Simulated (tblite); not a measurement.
## C3H7B: saddle-point search

- system: C3H7B
- method: GFN2-xTB saddle search (eigenvector following) and harmonic vibrations, gas phase (tblite 0.8.0)

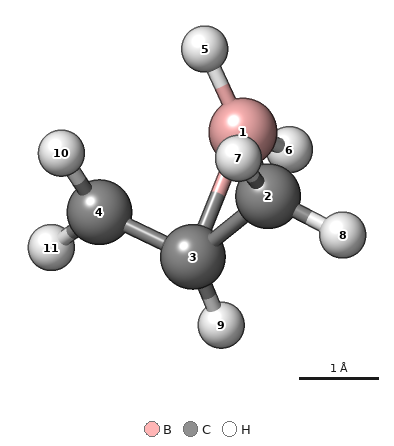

The structure as given in the input (ball-and-stick view, seen at a tilt; atoms are numbered from 1 in the order of the input).

Results in brief:

| quantity | value |
| --- | --- |
| outcome | converged |
| total energy | −303.9043 eV |
| point group | C1 |
| hardware | 1 CPU thread, shared host |
| wall time | 0.64 s |
| peak memory | 0.19 GiB |

Input file:
```
{"job": {"xc": "GFN2-xTB", "basis": "xTB", "kind": "saddle"}, "charge": 0, "multiplicity": 1}
B      0.899701     0.365474     0.410142
C      0.570715    -0.985582    -0.434743
C     -0.491443    -0.019987    -0.668127
C     -1.191595     0.478264     0.388259
H      0.954198     0.227379     1.569811
H      1.465440     1.270363    -0.079396
H      0.328419    -1.842314     0.179751
H      1.129595    -1.271235    -1.315507
H     -0.502155     0.514815    -1.608520
H     -1.353955    -0.092540     1.284882
H     -1.808920     1.355363     0.273449
```

The first line tells a small driver script what to run in tblite; the rest is the geometry in Å.

Launched with:
```bash
OMP_NUM_THREADS=1 python <driver script> task.json out
```

Output:
```
step      E/eV     max force
  0    -303.90506   0.0415
  1    -303.90421   0.0338
  2    -303.90426   0.0042
  3    -303.90426   0.0010
lowest wavenumbers (cm-1): -129.2 356.8 496.6 654.8 721.2 746.0
```

Trajectory as extended XYZ (Å, eV, eV/Å), 4 frames, from step=0 to step=3:
```
11
Properties=species:S:1:pos:R:3:forces:R:3 step=0 energy=-303.90506
B     0.8997    0.3655    0.4101   -0.0190   0.0310   0.0200
C     0.5707   -0.9856   -0.4347    0.0190  -0.0210   0.0000
C    -0.4914   -0.0200   -0.6681    0.0030  -0.0090  -0.0110
C    -1.1916    0.4783    0.3883    0.0300  -0.0050  -0.0060
H     0.9542    0.2274    1.5698   -0.0080   0.0030  -0.0100
H     1.4654    1.2704   -0.0794   -0.0030  -0.0100  -0.0020
H     0.3284   -1.8423    0.1798   -0.0180  -0.0010  -0.0020
H     1.1296   -1.2712   -1.3155    0.0030  -0.0010   0.0040
H    -0.5022    0.5148   -1.6085   -0.0090   0.0090  -0.0110
H    -1.3540   -0.0925    1.2849    0.0060  -0.0040   0.0000
H    -1.8089    1.3554    0.2734   -0.0030   0.0070   0.0170
11
Properties=species:S:1:pos:R:3:forces:R:3 step=1 energy=-303.90421
B     0.9396    0.3525    0.4100    0.0040   0.0100   0.0320
C     0.5751   -0.9787   -0.4268   -0.0090  -0.0120  -0.0020
C    -0.4894   -0.0045   -0.6620   -0.0080   0.0040   0.0050
C    -1.2189    0.4689    0.3790    0.0070  -0.0100   0.0090
H     0.9588    0.2490    1.5750    0.0040   0.0000  -0.0240
H     1.5023    1.2525   -0.0901    0.0030  -0.0030   0.0000
H     0.3096   -1.8387    0.1751    0.0040   0.0100  -0.0030
H     1.1239   -1.2693   -1.3125   -0.0020   0.0010   0.0000
H    -0.5013    0.5292   -1.6033    0.0000  -0.0010  -0.0010
H    -1.3473   -0.0961    1.2855   -0.0050   0.0110  -0.0160
H    -1.8525    1.3352    0.2700    0.0020  -0.0090  -0.0010
11
Properties=species:S:1:pos:R:3:forces:R:3 step=2 energy=-303.90426
B     0.9397    0.3531    0.4107    0.0010  -0.0010  -0.0040
C     0.5746   -0.9785   -0.4269    0.0010   0.0020   0.0010
C    -0.4897   -0.0044   -0.6618    0.0000   0.0000   0.0000
C    -1.2186    0.4690    0.3793   -0.0010   0.0010  -0.0020
H     0.9611    0.2477    1.5742   -0.0010   0.0000   0.0030
H     1.5033    1.2523   -0.0897    0.0000   0.0000   0.0000
H     0.3102   -1.8376    0.1760    0.0000  -0.0010   0.0000
H     1.1233   -1.2691   -1.3127    0.0000   0.0000   0.0000
H    -0.5014    0.5292   -1.6032    0.0000   0.0000   0.0000
H    -1.3491   -0.0958    1.2850    0.0000  -0.0010   0.0020
H    -1.8534    1.3342    0.2691    0.0010   0.0000   0.0000
11
Properties=species:S:1:pos:R:3:forces:R:3 step=3 energy=-303.90426
B     0.9387    0.3534    0.4106    0.0000   0.0000  -0.0010
C     0.5746   -0.9787   -0.4271    0.0000   0.0000   0.0000
C    -0.4897   -0.0048   -0.6621    0.0000   0.0000   0.0000
C    -1.2179    0.4691    0.3795    0.0000   0.0000   0.0000
H     0.9604    0.2476    1.5743    0.0000   0.0000   0.0000
H     1.5023    1.2527   -0.0896    0.0000   0.0000   0.0000
H     0.3103   -1.8378    0.1759    0.0000   0.0000   0.0000
H     1.1236   -1.2692   -1.3126    0.0000   0.0000   0.0000
H    -0.5015    0.5288   -1.6034    0.0000   0.0000   0.0000
H    -1.3488   -0.0959    1.2850    0.0000   0.0000   0.0000
H    -1.8521    1.3348    0.2695    0.0000   0.0000   0.0000
```

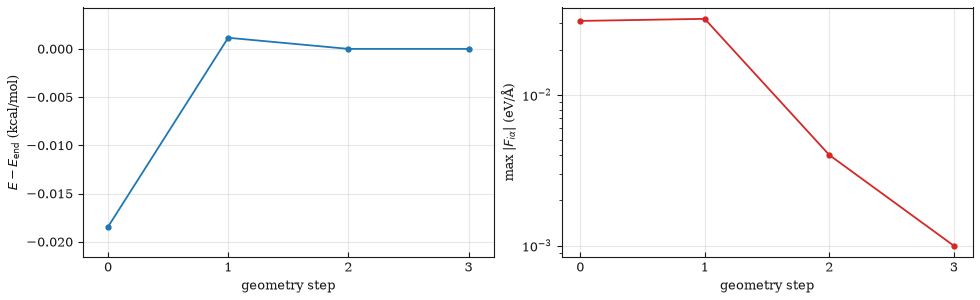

Progress of the saddle-point search, step by step (steps are counted from 0).

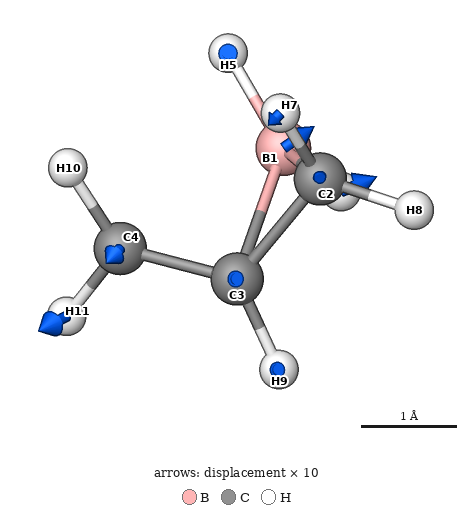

The starting structure with the displacements as blue arrows, magnified 10 times (ball-and-stick view, seen at a tilt). The two geometries are laid on each other by the best rigid fit. The largest move after the best rigid fit is that of H11, 0.048 Å. By element the largest moves are H 0.048 Å, B 0.041 Å, C 0.029 Å. Among the contacts that change: B1–C3 1.802 → 1.822 Å, B1–C2 1.627 → 1.615 Å, C2–C3 1.454 → 1.462 Å, C3–C4 1.362 → 1.356 Å. Among the angles that change: B1–C3–C4 81.6° → 84.3°. Over 3 geometry steps the energy rises by 0.02 kcal/mol. Largest force component: 0.031 eV/Å at the start, 0.001 eV/Å at the end. (Atoms are counted from 1 in the order of the input.)

Hardware: one thread of Arm Neoverse V1. The machine was shared with other jobs.
